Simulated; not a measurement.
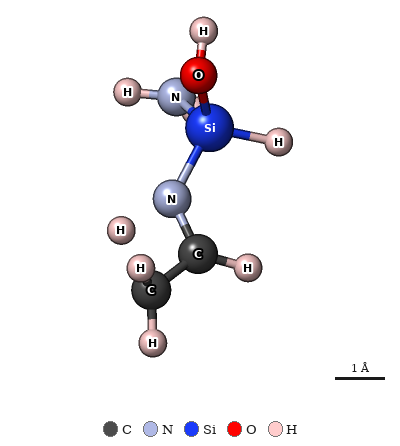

**Figure 1.** The structure as given in the input (ball-and-stick view, seen at an oblique angle).

# C₂H₈N₂OSi: molecular dynamics (part 1 of 3)

C₂H₈N₂OSi, computed with RKS PBE-D4/def2-SVP.

It belongs to a series of runs on one base structure; here: dynamics from the highest image of the converged band.

The input
```yaml
crystal:
  periodic: [false, false, false]
  atoms:
    - { symbol: C, position_ang: [-2.504674, 0.753681, 0.668252] }
    - { symbol: C, position_ang: [-1.642543, -0.097076, -0.095989] }
    - { symbol: "N", position_ang: [-0.380465, 0.264792, 0.105215] }
    - { symbol: Si, position_ang: [1.118784, -0.614047, -0.232059] }
    - { symbol: "N", position_ang: [2.315602, 0.319011, -1.068039] }
    - { symbol: O, position_ang: [1.694147, -1.017169, 1.289177] }
    - { symbol: H, position_ang: [-3.544641, 0.956172, 0.353049] }
    - { symbol: H, position_ang: [-2.422801, 0.558421, 1.755939] }
    - { symbol: H, position_ang: [-1.920823, -0.920682, -0.790115] }
    - { symbol: H, position_ang: [-1.063579, 1.243344, 0.725187] }
    - { symbol: H, position_ang: [0.817091, -1.784113, -1.131655] }
    - { symbol: H, position_ang: [2.333866, 0.280399, -2.089943] }
    - { symbol: H, position_ang: [2.543376, 1.262714, -0.742939] }
    - { symbol: H, position_ang: [2.643562, -1.234648, 1.282718] }
basis:
  gaussian: { orbitals: def2-SVP }
hamiltonian:
  xc: pbe
  dispersion: d4
md:
  timestep: 0.5
  n_steps: 200
  ensemble: nve
  temperature: 100.0
  initial_velocities: maxwell_boltzmann
  seed: 11899
```

Command:
```bash
dft run input.yaml --threads 2 --pin off --max-ram 3072MiB --backend cpu --events-out ev --progress --plain --runs-dir out
```

Output
```
Engine: dft, aarch64-unknown-linux-gnu
Functional definition: PBE
  parameter kappa = 0.804
  parameter beta = 0.06672455060314922
  exchange = pbe_x(kappa = kappa, mu = beta*pi^2/3)
  correlation = pbe_c(beta = beta)
1463 factors; their error is unknown
mean field evaluation 1: about -15068.9413 eV, gradient 9.5e1 eV
mean field evaluation 2: about -15022.3869 eV, gradient 1.7e2 eV
mean field evaluation 4: about -15087.4685 eV, gradient 1.5e1 eV
mean field evaluation 8: about -15087.9976 eV, gradient 1.9e-1 eV
mean field evaluation 16: about -15087.9110 eV, gradient 1.2e-3 eV
mean field -15087.91095267 eV, -554.4705005573 hartree, gradient 2.7e-5 eV, S^2 0.000000; 0 other end points of the search recorded, 0 dependent functions left out
the calculation of the forces begins
reference -15087.91099310 eV, -554.4705020431 hartree; 28, 28 occupied and 100, 100 virtual orbitals, 1463 factors
md step     0: t =     0.00 fs  T =   100.0 K  F+E_penalty+E_count = -15088.20837135 eV  E_kin = 0.155112 eV  conserved = -15088.05325936 eV  (32 SCF iters)
these checks for a lower state are left out or cut short: starts, cluster_reference, orbital_swaps, neighbouring_geometries, increment
1463 factors; their error is unknown
mean field -15087.90739488 eV, -554.4703698110 hartree, gradient 1.6e-5 eV, S^2 0.000000; 0 other end points of the search recorded, 0 dependent functions left out
the calculation of the forces begins
reference -15087.90743523 eV, -554.4703712938 hartree; 28, 28 occupied and 100, 100 virtual orbitals, 1463 factors
md step     1: t =     0.50 fs  T =    97.9 K  F+E_penalty+E_count = -15088.20504726 eV  E_kin = 0.151850 eV  conserved = -15088.05319742 eV  (32 SCF iters)
[... from here on the SCF iterations and repeated set-up lines of each step are left out, up to the last step ...]
md step     2: t =     1.00 fs  T =    92.5 K  F+E_penalty+E_count = -15088.19647719 eV  E_kin = 0.143480 eV  conserved = -15088.05299728 eV  (32 SCF iters)
md step     3: t =     1.50 fs  T =    85.8 K  F+E_penalty+E_count = -15088.18581120 eV  E_kin = 0.133065 eV  conserved = -15088.05274663 eV  (32 SCF iters)
md step     4: t =     2.00 fs  T =    80.2 K  F+E_penalty+E_count = -15088.17693484 eV  E_kin = 0.124363 eV  conserved = -15088.05257144 eV  (33 SCF iters)
md step     5: t =     2.50 fs  T =    77.4 K  F+E_penalty+E_count = -15088.17255991 eV  E_kin = 0.120006 eV  conserved = -15088.05255369 eV  (32 SCF iters)
md step     6: t =     3.00 fs  T =    77.6 K  F+E_penalty+E_count = -15088.17299901 eV  E_kin = 0.120329 eV  conserved = -15088.05267019 eV  (32 SCF iters)
md step     7: t =     3.50 fs  T =    79.7 K  F+E_penalty+E_count = -15088.17651024 eV  E_kin = 0.123699 eV  conserved = -15088.05281152 eV  (32 SCF iters)
md step     8: t =     4.00 fs  T =    82.6 K  F+E_penalty+E_count = -15088.18093983 eV  E_kin = 0.128079 eV  conserved = -15088.05286108 eV  (32 SCF iters)
md step     9: t =     4.50 fs  T =    85.6 K  F+E_penalty+E_count = -15088.18551122 eV  E_kin = 0.132750 eV  conserved = -15088.05276172 eV  (32 SCF iters)
md step    10: t =     5.00 fs  T =    89.8 K  F+E_penalty+E_count = -15088.19175240 eV  E_kin = 0.139225 eV  conserved = -15088.05252774 eV  (32 SCF iters)
md step    11: t =     5.50 fs  T =    97.4 K  F+E_penalty+E_count = -15088.20333478 eV  E_kin = 0.151120 eV  conserved = -15088.05221482 eV  (32 SCF iters)
md step    12: t =     6.00 fs  T =   111.8 K  F+E_penalty+E_count = -15088.22523110 eV  E_kin = 0.173346 eV  conserved = -15088.05188546 eV  (31 SCF iters)
md step    13: t =     6.50 fs  T =   136.1 K  F+E_penalty+E_count = -15088.26274029 eV  E_kin = 0.211155 eV  conserved = -15088.05158524 eV  (31 SCF iters)
md step    14: t =     7.00 fs  T =   173.7 K  F+E_penalty+E_count = -15088.32075544 eV  E_kin = 0.269412 eV  conserved = -15088.05134378 eV  (31 SCF iters)
md step    15: t =     7.50 fs  T =   227.0 K  F+E_penalty+E_count = -15088.40332094 eV  E_kin = 0.352128 eV  conserved = -15088.05119342 eV  (33 SCF iters)
md step    16: t =     8.00 fs  T =   297.9 K  F+E_penalty+E_count = -15088.51328521 eV  E_kin = 0.462117 eV  conserved = -15088.05116786 eV  (32 SCF iters)
md step    17: t =     8.50 fs  T =   387.3 K  F+E_penalty+E_count = -15088.65196952 eV  E_kin = 0.600674 eV  conserved = -15088.05129583 eV  (33 SCF iters, 3 dispersion substeps)
md step    18: t =     9.00 fs  T =   494.5 K  F+E_penalty+E_count = -15088.81868908 eV  E_kin = 0.767032 eV  conserved = -15088.05165709 eV  (32 SCF iters, 3 dispersion substeps)
md step    19: t =     9.50 fs  T =   617.2 K  F+E_penalty+E_count = -15089.00978631 eV  E_kin = 0.957402 eV  conserved = -15088.05238474 eV  (31 SCF iters, 3 dispersion substeps)
md step    20: t =    10.00 fs  T =   749.9 K  F+E_penalty+E_count = -15089.21679674 eV  E_kin = 1.163190 eV  conserved = -15088.05360713 eV  (32 SCF iters, 3 dispersion substeps)
md step    21: t =    10.50 fs  T =   882.8 K  F+E_penalty+E_count = -15089.42463217 eV  E_kin = 1.369367 eV  conserved = -15088.05526490 eV  (31 SCF iters, 3 dispersion substeps)
md step    22: t =    11.00 fs  T =  1002.8 K  F+E_penalty+E_count = -15089.61237442 eV  E_kin = 1.555503 eV  conserved = -15088.05687118 eV  (31 SCF iters, 3 dispersion substeps)
md step    23: t =    11.50 fs  T =  1097.5 K  F+E_penalty+E_count = -15089.75990979 eV  E_kin = 1.702387 eV  conserved = -15088.05752263 eV  (31 SCF iters, 3 dispersion substeps)
md step    24: t =    12.00 fs  T =  1162.5 K  F+E_penalty+E_count = -15089.85979549 eV  E_kin = 1.803168 eV  conserved = -15088.05662703 eV  (31 SCF iters, 3 dispersion substeps)
md step    25: t =    12.50 fs  T =  1205.2 K  F+E_penalty+E_count = -15089.92434843 eV  E_kin = 1.869363 eV  conserved = -15088.05498531 eV  (31 SCF iters, 3 dispersion substeps)
md step    26: t =    13.00 fs  T =  1237.9 K  F+E_penalty+E_count = -15089.97457737 eV  E_kin = 1.920072 eV  conserved = -15088.05450522 eV  (31 SCF iters, 3 dispersion substeps)
md step    27: t =    13.50 fs  T =  1263.7 K  F+E_penalty+E_count = -15090.01602146 eV  E_kin = 1.960080 eV  conserved = -15088.05594149 eV  (31 SCF iters, 3 dispersion substeps)
md step    28: t =    14.00 fs  T =  1271.2 K  F+E_penalty+E_count = -15090.02959800 eV  E_kin = 1.971731 eV  conserved = -15088.05786672 eV  (31 SCF iters, 3 dispersion substeps)
md step    29: t =    14.50 fs  T =  1245.1 K  F+E_penalty+E_count = -15089.98990364 eV  E_kin = 1.931351 eV  conserved = -15088.05855296 eV  (31 SCF iters, 3 dispersion substeps)
md step    30: t =    15.00 fs  T =  1179.9 K  F+E_penalty+E_count = -15089.88793384 eV  E_kin = 1.830242 eV  conserved = -15088.05769232 eV  (31 SCF iters, 3 dispersion substeps)
md step    31: t =    15.50 fs  T =  1083.1 K  F+E_penalty+E_count = -15089.73598914 eV  E_kin = 1.679955 eV  conserved = -15088.05603370 eV  (31 SCF iters, 3 dispersion substeps)
md step    32: t =    16.00 fs  T =   969.4 K  F+E_penalty+E_count = -15089.55799316 eV  E_kin = 1.503615 eV  conserved = -15088.05437802 eV  (31 SCF iters, 3 dispersion substeps)
md step    33: t =    16.50 fs  T =   854.3 K  F+E_penalty+E_count = -15089.37829217 eV  E_kin = 1.325159 eV  conserved = -15088.05313321 eV  (32 SCF iters, 3 dispersion substeps)
md step    34: t =    17.00 fs  T =   749.9 K  F+E_penalty+E_count = -15089.21559084 eV  E_kin = 1.163234 eV  conserved = -15088.05235674 eV  (32 SCF iters, 3 dispersion substeps)
md step    35: t =    17.50 fs  T =   664.0 K  F+E_penalty+E_count = -15089.08184645 eV  E_kin = 1.029918 eV  conserved = -15088.05192850 eV  (32 SCF iters, 3 dispersion substeps)
md step    36: t =    18.00 fs  T =   600.9 K  F+E_penalty+E_count = -15088.98381302 eV  E_kin = 0.932127 eV  conserved = -15088.05168641 eV  (32 SCF iters, 3 dispersion substeps)
md step    37: t =    18.50 fs  T =   563.3 K  F+E_penalty+E_count = -15088.92532144 eV  E_kin = 0.873804 eV  conserved = -15088.05151789 eV  (31 SCF iters, 3 dispersion substeps)
md step    38: t =    19.00 fs  T =   552.9 K  F+E_penalty+E_count = -15088.90898234 eV  E_kin = 0.857566 eV  conserved = -15088.05141622 eV  (32 SCF iters, 3 dispersion substeps)
md step    39: t =    19.50 fs  T =   570.5 K  F+E_penalty+E_count = -15088.93636364 eV  E_kin = 0.884885 eV  conserved = -15088.05147886 eV  (32 SCF iters, 3 dispersion substeps)
md step    40: t =    20.00 fs  T =   615.5 K  F+E_penalty+E_count = -15089.00655015 eV  E_kin = 0.954705 eV  conserved = -15088.05184554 eV  (32 SCF iters, 3 dispersion substeps)
md step    41: t =    20.50 fs  T =   684.2 K  F+E_penalty+E_count = -15089.11395749 eV  E_kin = 1.061316 eV  conserved = -15088.05264185 eV  (32 SCF iters, 3 dispersion substeps)
md step    42: t =    21.00 fs  T =   768.8 K  F+E_penalty+E_count = -15089.24640896 eV  E_kin = 1.192440 eV  conserved = -15088.05396872 eV  (32 SCF iters, 3 dispersion substeps)
md step    43: t =    21.50 fs  T =   856.1 K  F+E_penalty+E_count = -15089.38388331 eV  E_kin = 1.327963 eV  conserved = -15088.05591999 eV  (32 SCF iters, 3 dispersion substeps)
md step    44: t =    22.00 fs  T =   928.0 K  F+E_penalty+E_count = -15089.49788129 eV  E_kin = 1.439399 eV  conserved = -15088.05848204 eV  (32 SCF iters, 3 dispersion substeps)
md step    45: t =    22.50 fs  T =   961.8 K  F+E_penalty+E_count = -15089.55302695 eV  E_kin = 1.491871 eV  conserved = -15088.06115550 eV  (32 SCF iters, 3 dispersion substeps)
md step    46: t =    23.00 fs  T =   937.4 K  F+E_penalty+E_count = -15089.51643411 eV  E_kin = 1.454054 eV  conserved = -15088.06237991 eV  (32 SCF iters, 3 dispersion substeps)
md step    47: t =    23.50 fs  T =   852.4 K  F+E_penalty+E_count = -15089.38188693 eV  E_kin = 1.322158 eV  conserved = -15088.05972922 eV  (31 SCF iters, 3 dispersion substeps)
md step    48: t =    24.00 fs  T =   741.3 K  F+E_penalty+E_count = -15089.20245988 eV  E_kin = 1.149817 eV  conserved = -15088.05264288 eV  (31 SCF iters, 3 dispersion substeps)
md step    49: t =    24.50 fs  T =   673.4 K  F+E_penalty+E_count = -15089.09066500 eV  E_kin = 1.044482 eV  conserved = -15088.04618318 eV  (31 SCF iters, 3 dispersion substeps)
md step    50: t =    25.00 fs  T =   705.6 K  F+E_penalty+E_count = -15089.14178851 eV  E_kin = 1.094495 eV  conserved = -15088.04729388 eV  (31 SCF iters, 3 dispersion substeps)
md step    51: t =    25.50 fs  T =   828.2 K  F+E_penalty+E_count = -15089.33949808 eV  E_kin = 1.284655 eV  conserved = -15088.05484339 eV  (32 SCF iters, 3 dispersion substeps)
md step    52: t =    26.00 fs  T =   973.4 K  F+E_penalty+E_count = -15089.57124173 eV  E_kin = 1.509915 eV  conserved = -15088.06132705 eV  (32 SCF iters, 3 dispersion substeps)
md step    53: t =    26.50 fs  T =  1076.0 K  F+E_penalty+E_count = -15089.73190735 eV  E_kin = 1.668995 eV  conserved = -15088.06291278 eV  (32 SCF iters, 3 dispersion substeps)
md step    54: t =    27.00 fs  T =  1111.2 K  F+E_penalty+E_count = -15089.78458673 eV  E_kin = 1.723616 eV  conserved = -15088.06097044 eV  (31 SCF iters, 3 dispersion substeps)
md step    55: t =    27.50 fs  T =  1089.4 K  F+E_penalty+E_count = -15089.74777217 eV  E_kin = 1.689812 eV  conserved = -15088.05795997 eV  (31 SCF iters, 3 dispersion substeps)
md step    56: t =    28.00 fs  T =  1035.1 K  F+E_penalty+E_count = -15089.66088975 eV  E_kin = 1.605582 eV  conserved = -15088.05530778 eV  (31 SCF iters, 3 dispersion substeps)
md step    57: t =    28.50 fs  T =   972.3 K  F+E_penalty+E_count = -15089.56160234 eV  E_kin = 1.508124 eV  conserved = -15088.05347856 eV  (31 SCF iters, 3 dispersion substeps)
md step    58: t =    29.00 fs  T =   918.4 K  F+E_penalty+E_count = -15089.47701583 eV  E_kin = 1.424534 eV  conserved = -15088.05248219 eV  (32 SCF iters, 3 dispersion substeps)
md step    59: t =    29.50 fs  T =   883.3 K  F+E_penalty+E_count = -15089.42228606 eV  E_kin = 1.370133 eV  conserved = -15088.05215262 eV  (32 SCF iters, 3 dispersion substeps)
md step    60: t =    30.00 fs  T =   870.5 K  F+E_penalty+E_count = -15089.40243444 eV  E_kin = 1.350173 eV  conserved = -15088.05226099 eV  (32 SCF iters, 3 dispersion substeps)
md step    61: t =    30.50 fs  T =   878.7 K  F+E_penalty+E_count = -15089.41562243 eV  E_kin = 1.363033 eV  conserved = -15088.05258928 eV  (32 SCF iters, 3 dispersion substeps)
md step    62: t =    31.00 fs  T =   904.9 K  F+E_penalty+E_count = -15089.45657701 eV  E_kin = 1.403583 eV  conserved = -15088.05299373 eV  (32 SCF iters, 3 dispersion substeps)
md step    63: t =    31.50 fs  T =   944.8 K  F+E_penalty+E_count = -15089.51890776 eV  E_kin = 1.465472 eV  conserved = -15088.05343540 eV  (32 SCF iters, 3 dispersion substeps)
md step    64: t =    32.00 fs  T =   993.9 K  F+E_penalty+E_count = -15089.59569036 eV  E_kin = 1.541702 eV  conserved = -15088.05398852 eV  (32 SCF iters, 3 dispersion substeps)
md step    65: t =    32.50 fs  T =  1046.6 K  F+E_penalty+E_count = -15089.67829221 eV  E_kin = 1.623470 eV  conserved = -15088.05482252 eV  (32 SCF iters, 3 dispersion substeps)
md step    66: t =    33.00 fs  T =  1094.6 K  F+E_penalty+E_count = -15089.75398807 eV  E_kin = 1.697833 eV  conserved = -15088.05615528 eV  (31 SCF iters, 3 dispersion substeps)
md step    67: t =    33.50 fs  T =  1125.1 K  F+E_penalty+E_count = -15089.80327086 eV  E_kin = 1.745146 eV  conserved = -15088.05812517 eV  (31 SCF iters, 3 dispersion substeps)
md step    68: t =    34.00 fs  T =  1120.7 K  F+E_penalty+E_count = -15089.79884199 eV  E_kin = 1.738360 eV  conserved = -15088.06048172 eV  (32 SCF iters, 3 dispersion substeps)
md step    69: t =    34.50 fs  T =  1063.0 K  F+E_penalty+E_count = -15089.71095162 eV  E_kin = 1.648871 eV  conserved = -15088.06208012 eV  (32 SCF iters, 3 dispersion substeps)
md step    70: t =    35.00 fs  T =   944.5 K  F+E_penalty+E_count = -15089.52572997 eV  E_kin = 1.464963 eV  conserved = -15088.06076712 eV  (32 SCF iters, 3 dispersion substeps)
md step    71: t =    35.50 fs  T =   786.7 K  F+E_penalty+E_count = -15089.27548103 eV  E_kin = 1.220334 eV  conserved = -15088.05514674 eV  (32 SCF iters, 3 dispersion substeps)
md step    72: t =    36.00 fs  T =   647.7 K  F+E_penalty+E_count = -15089.05282808 eV  E_kin = 1.004611 eV  conserved = -15088.04821734 eV  (32 SCF iters, 3 dispersion substeps)
md step    73: t =    36.50 fs  T =   590.1 K  F+E_penalty+E_count = -15088.96196241 eV  E_kin = 0.915339 eV  conserved = -15088.04662388 eV  (32 SCF iters, 3 dispersion substeps)
md step    74: t =    37.00 fs  T =   628.0 K  F+E_penalty+E_count = -15089.02617799 eV  E_kin = 0.974101 eV  conserved = -15088.05207674 eV  (32 SCF iters, 3 dispersion substeps)
md step    75: t =    37.50 fs  T =   713.2 K  F+E_penalty+E_count = -15089.16498778 eV  E_kin = 1.106277 eV  conserved = -15088.05871051 eV  (32 SCF iters, 3 dispersion substeps)
md step    76: t =    38.00 fs  T =   781.6 K  F+E_penalty+E_count = -15089.27381676 eV  E_kin = 1.212307 eV  conserved = -15088.06151000 eV  (32 SCF iters, 3 dispersion substeps)
md step    77: t =    38.50 fs  T =   798.2 K  F+E_penalty+E_count = -15089.29863870 eV  E_kin = 1.238084 eV  conserved = -15088.06055494 eV  (32 SCF iters, 3 dispersion substeps)
md step    78: t =    39.00 fs  T =   763.3 K  F+E_penalty+E_count = -15089.24202089 eV  E_kin = 1.184000 eV  conserved = -15088.05802090 eV  (32 SCF iters, 3 dispersion substeps)
md step    79: t =    39.50 fs  T =   695.6 K  F+E_penalty+E_count = -15089.13449740 eV  E_kin = 1.079007 eV  conserved = -15088.05549016 eV  (32 SCF iters, 3 dispersion substeps)
md step    80: t =    40.00 fs  T =   616.9 K  F+E_penalty+E_count = -15089.01052028 eV  E_kin = 0.956940 eV  conserved = -15088.05358043 eV  (32 SCF iters, 3 dispersion substeps)
md step    81: t =    40.50 fs  T =   544.9 K  F+E_penalty+E_count = -15088.89758824 eV  E_kin = 0.845199 eV  conserved = -15088.05238932 eV  (32 SCF iters, 3 dispersion substeps)
md step    82: t =    41.00 fs  T =   491.1 K  F+E_penalty+E_count = -15088.81351082 eV  E_kin = 0.761703 eV  conserved = -15088.05180749 eV  (32 SCF iters, 3 dispersion substeps)
md step    83: t =    41.50 fs  T =   461.3 K  F+E_penalty+E_count = -15088.76719674 eV  E_kin = 0.715545 eV  conserved = -15088.05165196 eV  (32 SCF iters, 3 dispersion substeps)
md step    84: t =    42.00 fs  T =   457.2 K  F+E_penalty+E_count = -15088.76095638 eV  E_kin = 0.709226 eV  conserved = -15088.05173029 eV  (31 SCF iters, 3 dispersion substeps)
md step    85: t =    42.50 fs  T =   478.0 K  F+E_penalty+E_count = -15088.79336473 eV  E_kin = 0.741461 eV  conserved = -15088.05190325 eV  (32 SCF iters, 3 dispersion substeps)
md step    86: t =    43.00 fs  T =   521.8 K  F+E_penalty+E_count = -15088.86153221 eV  E_kin = 0.809414 eV  conserved = -15088.05211851 eV  (32 SCF iters, 3 dispersion substeps)
md step    87: t =    43.50 fs  T =   586.4 K  F+E_penalty+E_count = -15088.96202260 eV  E_kin = 0.909617 eV  conserved = -15088.05240532 eV  (33 SCF iters, 3 dispersion substeps)
md step    88: t =    44.00 fs  T =   668.9 K  F+E_penalty+E_count = -15089.09043275 eV  E_kin = 1.037573 eV  conserved = -15088.05285931 eV  (32 SCF iters, 3 dispersion substeps)
```

Cost: the PBE-D4/def2-SVP dynamics run behind this (14 atoms in its input) took 9 min of wall time on 2 threads of Arm Neoverse V1, with a peak memory of 0.17 GiB. The host was shared, so the time is rough. The program was a development build.
